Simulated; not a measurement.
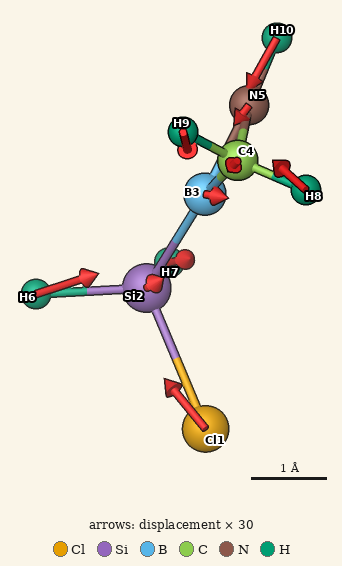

A relaxation of CH$_{5}$BClNSi. The starting structure is drawn; red arrows show the displacements, 30 times their true length. The two geometries are superimposed by the best rigid fit.

The picture is a ball-and-stick view, seen from a free direction.

The start comes from PBE-D4/def2-SVP.

Theory: RKS PBE0-D4/def2-TZVP. Set-up: force threshold 0.005 eV/Å; at most 150 steps.

Question: What did the optimiser do to the structure, and how much energy did it gain?

Answer: After 5 geometry steps the energy has fallen by 0.047 eV. Largest force component: 0.76 eV/Å at the start, 0.0045 eV/Å at the end. The atom that moves furthest after the best rigid fit is H6 (0.035 Å). By element the largest moves are H 0.035 Å, Cl 0.033 Å, Si 0.014 Å, B 0.013 Å, N 0.012 Å, C 0.011 Å. Near-neighbour distances that change, for instance: Cl1–Si2 2.096 → 2.066 Å, Si2–H7 1.504 → 1.484 Å, Si2–H6 1.505 → 1.485 Å, C4–H8 1.108 → 1.089 Å. The run took of the order of 90 core-seconds on a shared host.

Hardware: 4 threads of Arm Neoverse V1. The machine was shared, and the program was a development build.
